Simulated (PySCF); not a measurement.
# BH8NSi2: core binding energies at several levels of theory, part 3 of 4

PySCF 2.14.0. Atoms count from 0. The steps go on from the part before.

## Step 8: Core holes by ΔSCF: SCAN, X2C

Job settings and geometry (Å):

```
{"job": {"kind": "xps", "basis": "pcX-1"}, "charge": 0, "multiplicity": 1}
N      1.773238     0.687249     0.204920
Si     1.194763    -0.937245    -0.019059
B     -0.812185    -0.966652    -0.068026
Si    -1.875303     0.739491     0.004814
H      2.749831     0.849989     0.424057
H      1.426527     1.413059    -0.413679
H      1.712231    -1.755522     1.125747
H      1.670310    -1.642266    -1.269150
H     -1.380178    -2.035415    -0.072620
H     -1.969170     1.079919     1.465093
H     -3.266813     0.655477    -0.540087
H     -1.183945     1.883501    -0.673710
```

With the program's defaults for keys left out, this is: delta-SCF UKS SCAN, pcX-1 on the ionised atom, pcseg-1 elsewhere, spin-free X2C.

Standard output:

```text
ground state, core basis on atom 0 (N), 114 functions
  cycle   1  E = -664.36897230  |g| = 4.57e-01
  cycle   2  E = -664.25485159  |g| = 8.27e-01
  cycle   3  E = -664.41295814  |g| = 8.09e-02
  cycle   4  E = -664.41494462  |g| = 2.29e-02
  cycle   5  E = -664.41511390  |g| = 9.60e-03
  cycle   6  E = -664.41515249  |g| = 2.48e-03
  cycle   7  E = -664.41515372  |g| = 5.69e-04
  cycle   8  E = -664.41515315  |g| = 5.79e-05
  E(ground) = -664.47924622 Eh
hole in N 1s of atom 0
  cycle   1  E = -648.85338283  |g| = 1.85e+00
  cycle   2  E = -648.27255189  |g| = 1.99e+00
  cycle   3  E = -649.49908090  |g| = 3.65e-01
  cycle   4  E = -649.54280742  |g| = 7.52e-02
  cycle   5  E = -649.54566765  |g| = 3.59e-02
  cycle   6  E = -649.54672005  |g| = 7.64e-03
  cycle   7  E = -649.54676308  |g| = 2.22e-03
  cycle   8  E = -649.54676635  |g| = 7.82e-04
  cycle   9  E = -649.54676858  |g| = 1.91e-04
  E(ion) = -649.61086076 Eh   <S^2> = 0.7640   hole on atom = 1.000   binding energy = 404.589 eV
ground state, core basis on atom 1 (Si), 126 functions
  cycle   1  E = -664.51183585  |g| = 1.85e-01
  cycle   2  E = -664.51121372  |g| = 7.20e-02
  cycle   3  E = -664.51075590  |g| = 8.10e-02
  cycle   4  E = -664.51229617  |g| = 6.75e-03
  cycle   5  E = -664.51229938  |g| = 4.45e-04
  E(ground) = -664.53658500 Eh
hole in Si 1s of atom 1
  cycle   1  E = -595.59226511  |g| = 4.35e+00
  cycle   2  E = -595.74483885  |g| = 2.07e+00
  cycle   3  E = -596.34625651  |g| = 6.91e-01
  cycle   4  E = -596.60471443  |g| = 2.85e-01
  cycle   5  E = -596.63962395  |g| = 1.40e-01
  cycle   6  E = -596.64941942  |g| = 2.14e-02
  cycle   7  E = -596.64964864  |g| = 4.29e-03
  cycle   8  E = -596.64966190  |g| = 1.89e-03
  cycle   9  E = -596.64966400  |g| = 5.29e-04
  cycle  10  E = -596.64966443  |g| = 1.99e-04
  E(ion) = -596.68270814 Eh   <S^2> = 0.7522   hole on atom = 1.000   binding energy = 1846.398 eV
hole in Si 2p of atom 1
  cycle   1  E = -660.24857144  |g| = 1.23e+00
  cycle   2  E = -660.11598752  |g| = 1.07e+00
  cycle   3  E = -660.53037139  |g| = 2.46e-01
  cycle   4  E = -660.56497172  |g| = 1.13e-01
  cycle   5  E = -660.57013342  |g| = 5.07e-02
  cycle   6  E = -660.57153492  |g| = 4.32e-03
  cycle   7  E = -660.57154394  |g| = 2.53e-03
  cycle   8  E = -660.57154806  |g| = 7.38e-04
  cycle   9  E = -660.57154873  |g| = 2.11e-04
  E(ion) = -660.60724003 Eh   <S^2> = 0.7514   hole on atom = 1.002   binding energy = 106.923 eV
  2p3/2 = 106.697 eV   2p1/2 = 107.318 eV
ground state, core basis on atom 2 (B), 114 functions
  cycle   1  E = -664.41176695  |g| = 3.52e-02
  cycle   2  E = -664.41174165  |g| = 3.12e-02
  cycle   3  E = -664.41206781  |g| = 8.11e-03
  cycle   4  E = -664.41208605  |g| = 3.72e-03
  cycle   5  E = -664.41208714  |g| = 6.00e-04
  cycle   6  E = -664.41208967  |g| = 1.45e-04
  E(ground) = -664.47980866 Eh
hole in B 1s of atom 2
  cycle   1  E = -656.78649891  |g| = 1.15e+00
  cycle   2  E = -654.44809775  |g| = 2.07e+00
  cycle   3  E = -656.94193887  |g| = 7.08e-01
  cycle   4  E = -657.19461347  |g| = 2.23e-01
  cycle   5  E = -657.06827458  |g| = 4.54e-01
  cycle   6  E = -657.19746541  |g| = 2.14e-01
  cycle   7  E = -657.20056672  |g| = 2.00e-01
  cycle   8  E = -657.20064650  |g| = 2.00e-01
  cycle   9  E = -657.22959137  |g| = 4.17e-02
  cycle  10  E = -657.23141967  |g| = 1.60e-02
  cycle  11  E = -657.23075602  |g| = 3.30e-02
  cycle  12  E = -657.23142274  |g| = 1.38e-02
  cycle  13  E = -657.23139787  |g| = 1.70e-02
  cycle  14  E = -657.23160030  |g| = 3.15e-03
  cycle  15  E = -657.23160208  |g| = 2.63e-03
  cycle  16  E = -657.23160743  |g| = 2.54e-04
  E(ion) = -657.29945024 Eh   <S^2> = 1.3206   hole on atom = 1.000   binding energy = 195.388 eV
ground state, core basis on atom 3 (Si), 126 functions
  cycle   1  E = -664.51129419  |g| = 1.81e-01
  cycle   2  E = -664.51139139  |g| = 2.83e-02
  cycle   3  E = -664.51141188  |g| = 1.22e-02
  cycle   4  E = -664.51142335  |g| = 3.06e-03
  cycle   5  E = -664.51142715  |g| = 2.58e-04
  E(ground) = -664.53546536 Eh
hole in Si 1s of atom 3
  cycle   1  E = -595.59864162  |g| = 4.35e+00
  cycle   2  E = -594.56133899  |g| = 2.30e+00
  cycle   3  E = -593.28919159  |g| = 1.91e+00
  cycle   4  E = -596.62702507  |g| = 2.38e-01
  cycle   5  E = -596.64048622  |g| = 1.56e-01
  cycle   6  E = -596.65838506  |g| = 3.05e-02
  cycle   7  E = -596.65899910  |g| = 1.42e-02
  cycle   8  E = -596.65915676  |g| = 3.89e-03
  cycle   9  E = -596.65916407  |g| = 1.62e-03
  cycle  10  E = -596.65916569  |g| = 3.66e-04
  E(ion) = -596.69155275 Eh   <S^2> = 0.7523   hole on atom = 1.000   binding energy = 1846.127 eV
hole in Si 2p of atom 3
  cycle   1  E = -660.25412806  |g| = 1.23e+00
  cycle   2  E = -659.07705814  |g| = 1.39e+00
  cycle   3  E = -660.19596987  |g| = 8.24e-01
  cycle   4  E = -660.54914674  |g| = 1.76e-01
  cycle   5  E = -660.57339612  |g| = 1.01e-01
  cycle   6  E = -660.57854099  |g| = 2.84e-02
  cycle   7  E = -660.57909317  |g| = 8.98e-03
  cycle   8  E = -660.57915148  |g| = 2.30e-03
  cycle   9  E = -660.57915617  |g| = 6.18e-04
  cycle  10  E = -660.57915740  |g| = 1.21e-04
  E(ion) = -660.61483408 Eh   <S^2> = 0.7520   hole on atom = 1.002   binding energy = 106.686 eV
  2p3/2 = 106.496 eV   2p1/2 = 107.117 eV
```

Run time: 26 s. Hardware: 1 thread of Arm Neoverse V1, shared host; peak memory 0.53 GiB.

Binding energies by hole, beside the orbital energy of the ground state; the difference holds orbital relaxation and, for a density functional, its self-interaction error:

```tsv
hole	stands for	environment	ΔSCF (eV; 2p as the shell's mean)	−ε (eV)	⟨S²⟩
N1s on N0	N0	nitrogen bonded to Si, 2 H	404.59	385.3	0.764
Si1s on Si1	Si1	silicon bonded to B, N, 2 H	1846.40	1793.2	0.752
Si2p on Si1	Si1	silicon bonded to B, N, 2 H	106.90	96.1	0.751
B1s on B2	B2	boron bonded to 2 Si, H	195.39 (doubtful)	180.5	1.321
Si1s on Si3	Si3	silicon bonded to B, 3 H	1846.13	1793.0	0.752
Si2p on Si3	Si3	silicon bonded to B, 3 H	106.70	95.9	0.752
```

Doubtful: the ion did not converge, its hole moved, or its ⟨S²⟩ is well above 0.75.

With the spin-orbit splitting: Si1 2p3/2 106.70, 2p1/2 107.32 eV; Si3 2p3/2 106.50, 2p1/2 107.12 eV. The table gives each 2p level as the mean over the whole 2p shell (two parts 2p3/2, one part 2p1/2), which differs a little from the single hole in the log.

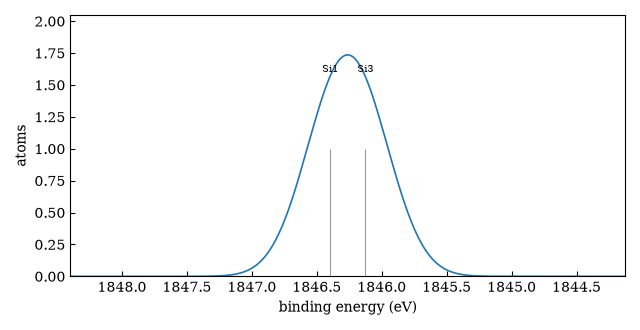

The Si1s photoelectron lines, weighted by the number of atoms. Lines are broadened to a width of 0.60 eV (Gaussian).

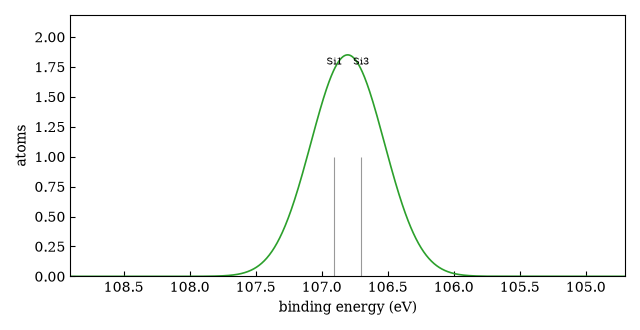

The Si2p photoelectron lines, weighted by the number of atoms. Lines are broadened to a width of 0.60 eV (Gaussian).

## Step 9: X-ray photoelectron lines: SCAN, X2C

Settings changed since step 8:

```diff
@@ -1,2 +1,2 @@
-{"job": {"kind": "xps", "basis": "pcX-1"}, "charge": 0, "multiplicity": 1}
+{"job": {"kind": "xps", "basis": "def2-TZVP"}, "charge": 0, "multiplicity": 1}
 N      1.773238     0.687249     0.204920
```

Level: delta-SCF UKS SCAN, def2-TZVP on the ionised atom, pcseg-1 elsewhere, spin-free X2C.

Standard output:

```text
ground state, core basis on atom 0 (N), 121 functions
  cycle   1  E = -664.39379901  |g| = 4.84e-01
  cycle   2  E = -664.24113371  |g| = 9.15e-01
  cycle   3  E = -664.44336718  |g| = 9.04e-02
  cycle   4  E = -664.44597146  |g| = 2.76e-02
  cycle   5  E = -664.44623837  |g| = 1.06e-02
  cycle   6  E = -664.44628838  |g| = 1.76e-03
  cycle   7  E = -664.44629001  |g| = 5.47e-04
  cycle   8  E = -664.44629011  |g| = 6.49e-05
  E(ground) = -664.51098040 Eh
hole in N 1s of atom 0
  cycle   1  E = -648.87992393  |g| = 1.80e+00
  cycle   2  E = -648.32954890  |g| = 1.81e+00
  cycle   3  E = -649.48976041  |g| = 4.17e-01
  cycle   4  E = -649.55469317  |g| = 7.78e-02
  cycle   5  E = -649.55797083  |g| = 3.49e-02
  cycle   6  E = -649.55892571  |g| = 6.64e-03
  cycle   7  E = -649.55895897  |g| = 2.34e-03
  cycle   8  E = -649.55896350  |g| = 6.82e-04
  cycle   9  E = -649.55896350  |g| = 2.15e-04
  E(ion) = -649.62317141 Eh   <S^2> = 0.7633   hole on atom = 1.000   binding energy = 405.118 eV
ground state, core basis on atom 1 (Si), 123 functions
  cycle   1  E = -664.46197489  |g| = 4.49e-02
  cycle   2  E = -664.46199801  |g| = 3.19e-02
  cycle   3  E = -664.46213567  |g| = 7.04e-03
  cycle   4  E = -664.46215148  |g| = 1.97e-03
  cycle   5  E = -664.46214869  |g| = 5.70e-04
  cycle   6  E = -664.46214957  |g| = 1.01e-04
  E(ground) = -664.48705798 Eh
hole in Si 1s of atom 1
  cycle   1  E = -595.52402452  |g| = 2.95e+00
  cycle   2  E = -595.51342553  |g| = 1.72e+00
  cycle   3  E = -596.17857895  |g| = 6.22e-01
  cycle   4  E = -596.44023218  |g| = 2.02e-01
  cycle   5  E = -596.45291970  |g| = 1.32e-01
  cycle   6  E = -596.46205436  |g| = 9.35e-03
  cycle   7  E = -596.46209897  |g| = 4.06e-03
  cycle   8  E = -596.46211262  |g| = 1.31e-03
  cycle   9  E = -596.46211179  |g| = 5.46e-04
  cycle  10  E = -596.46211291  |g| = 2.40e-04
  E(ion) = -596.49550335 Eh   <S^2> = 0.7520   hole on atom = 1.000   binding energy = 1850.144 eV
hole in Si 2p of atom 1
  cycle   1  E = -660.19932287  |g| = 1.18e+00
  cycle   2  E = -659.99298600  |g| = 1.06e+00
  cycle   3  E = -660.45946653  |g| = 2.92e-01
  cycle   4  E = -660.51262443  |g| = 1.21e-01
  cycle   5  E = -660.51852594  |g| = 5.47e-02
  cycle   6  E = -660.52015583  |g| = 6.08e-03
  cycle   7  E = -660.52017847  |g| = 3.00e-03
  cycle   8  E = -660.52018256  |g| = 9.91e-04
  cycle   9  E = -660.52018334  |g| = 2.75e-04
  E(ion) = -660.55801662 Eh   <S^2> = 0.7522   hole on atom = 1.003   binding energy = 106.915 eV
  2p3/2 = 106.728 eV   2p1/2 = 107.339 eV
ground state, core basis on atom 2 (B), 121 functions
  cycle   1  E = -664.42497976  |g| = 2.85e-02
  cycle   2  E = -664.42488007  |g| = 2.80e-02
  cycle   3  E = -664.42515818  |g| = 6.60e-03
  cycle   4  E = -664.42517472  |g| = 2.06e-03
  cycle   5  E = -664.42517520  |g| = 4.06e-04
  E(ground) = -664.49256760 Eh
hole in B 1s of atom 2
  cycle   1  E = -656.79627125  |g| = 1.13e+00
  cycle   2  E = -654.52815505  |g| = 1.91e+00
  cycle   3  E = -656.87910270  |g| = 7.68e-01
  cycle   4  E = -657.17574521  |g| = 2.31e-01
  cycle   5  E = -657.00198294  |g| = 5.16e-01
  cycle   6  E = -657.21779154  |g| = 1.09e-01
  cycle   7  E = -657.13554717  |g| = 3.41e-01
  cycle   8  E = -657.14293118  |g| = 3.27e-01
  cycle   9  E = -657.14064306  |g| = 3.31e-01
  cycle  10  E = -657.14228161  |g| = 3.28e-01
  cycle  11  E = -657.14024705  |g| = 3.36e-01
  cycle  12  E = -657.15433013  |g| = 3.09e-01
  cycle  13  E = -657.15230299  |g| = 3.12e-01
  cycle  14  E = -657.15858738  |g| = 2.96e-01
  cycle  15  E = -657.22847369  |g| = 2.11e-02
  cycle  16  E = -657.22578602  |g| = 6.48e-02
  cycle  17  E = -657.22893774  |g| = 1.17e-02
  cycle  18  E = -657.22857057  |g| = 2.53e-02
  cycle  19  E = -657.22906389  |g| = 1.77e-03
  cycle  20  E = -657.22905971  |g| = 3.21e-03
  cycle  21  E = -657.22906871  |g| = 5.32e-04
  cycle  22  E = -657.22906812  |g| = 1.23e-03
  cycle  23  E = -657.22906998  |g| = 6.06e-04
  cycle  24  E = -657.22906923  |g| = 5.28e-04
  cycle  25  E = -657.22906958  |g| = 3.79e-05
  E(ion) = -657.29707981 Eh   <S^2> = 1.3127   hole on atom = 1.000   binding energy = 195.799 eV
ground state, core basis on atom 3 (Si), 123 functions
  cycle   1  E = -664.45617629  |g| = 4.00e-02
  cycle   2  E = -664.45618088  |g| = 2.73e-02
  cycle   3  E = -664.45630083  |g| = 7.26e-03
  cycle   4  E = -664.45631888  |g| = 1.22e-03
  cycle   5  E = -664.45631805  |g| = 5.64e-04
  cycle   6  E = -664.45631925  |g| = 1.54e-04
  E(ground) = -664.48109519 Eh
hole in Si 1s of atom 3
  cycle   1  E = -595.52358011  |g| = 2.95e+00
  cycle   2  E = -594.27856906  |g| = 1.99e+00
  cycle   3  E = -593.99402748  |g| = 1.72e+00
  cycle   4  E = -596.40632665  |g| = 2.78e-01
  cycle   5  E = -596.44880775  |g| = 1.34e-01
  cycle   6  E = -596.46247680  |g| = 4.27e-02
  cycle   7  E = -596.46365893  |g| = 1.98e-02
  cycle   8  E = -596.46394653  |g| = 4.60e-03
  cycle   9  E = -596.46395973  |g| = 1.68e-03
  cycle  10  E = -596.46396073  |g| = 4.68e-04
  E(ion) = -596.49666350 Eh   <S^2> = 0.7522   hole on atom = 1.000   binding energy = 1849.951 eV
hole in Si 2p of atom 3
  cycle   1  E = -660.19719366  |g| = 1.18e+00
  cycle   2  E = -658.88185115  |g| = 1.39e+00
  cycle   3  E = -660.12699756  |g| = 8.25e-01
  cycle   4  E = -660.48617088  |g| = 1.76e-01
  cycle   5  E = -660.51107725  |g| = 1.09e-01
  cycle   6  E = -660.51705595  |g| = 2.77e-02
  cycle   7  E = -660.51756153  |g| = 9.27e-03
  cycle   8  E = -660.51762811  |g| = 2.39e-03
  cycle   9  E = -660.51763404  |g| = 6.64e-04
  cycle  10  E = -660.51763489  |g| = 1.38e-04
  E(ion) = -660.55485772 Eh   <S^2> = 0.7519   hole on atom = 1.003   binding energy = 106.838 eV
  2p3/2 = 106.654 eV   2p1/2 = 107.265 eV
```

Wall time 32 s (1 thread of Arm Neoverse V1, shared host); peak memory 0.53 GiB.

The holes in one table. −ε is the ground-state orbital energy:

```tsv
hole	stands for	environment	ΔSCF (eV; 2p as the shell's mean)	−ε (eV)	⟨S²⟩
N1s on N0	N0	nitrogen bonded to Si, 2 H	405.12	385.4	0.763
Si1s on Si1	Si1	silicon bonded to B, N, 2 H	1850.14	1794.1	0.752
Si2p on Si1	Si1	silicon bonded to B, N, 2 H	106.93	96.1	0.752
B1s on B2	B2	boron bonded to 2 Si, H	195.80 (doubtful)	180.6	1.313
Si1s on Si3	Si3	silicon bonded to B, 3 H	1849.95	1794.0	0.752
Si2p on Si3	Si3	silicon bonded to B, 3 H	106.86	96.0	0.752
```

Doubtful: the ion did not converge, its hole moved, or its ⟨S²⟩ is well above 0.75.

With the spin-orbit splitting: Si1 2p3/2 106.73, 2p1/2 107.34 eV; Si3 2p3/2 106.65, 2p1/2 107.27 eV. The table gives each 2p level as the mean over the whole 2p shell (two parts 2p3/2, one part 2p1/2), which differs a little from the single hole in the log.

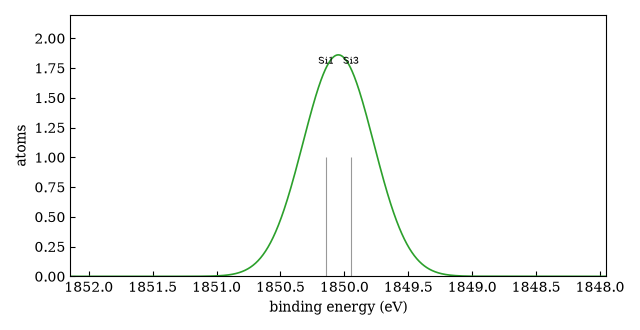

The Si1s photoelectron lines, weighted by the number of atoms. Lines are broadened to a width of 0.60 eV (Gaussian).

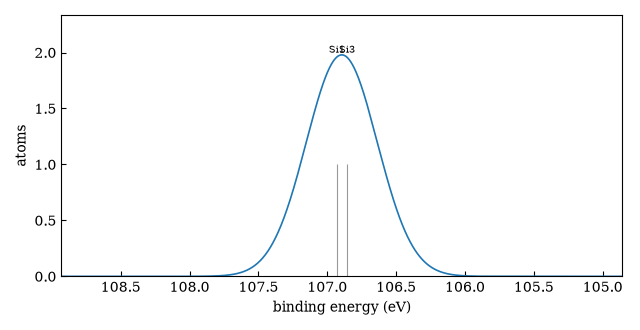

The Si2p photoelectron lines, weighted by the number of atoms. Lines are broadened to a width of 0.60 eV (Gaussian).

(Continued in part 4 of 4.)
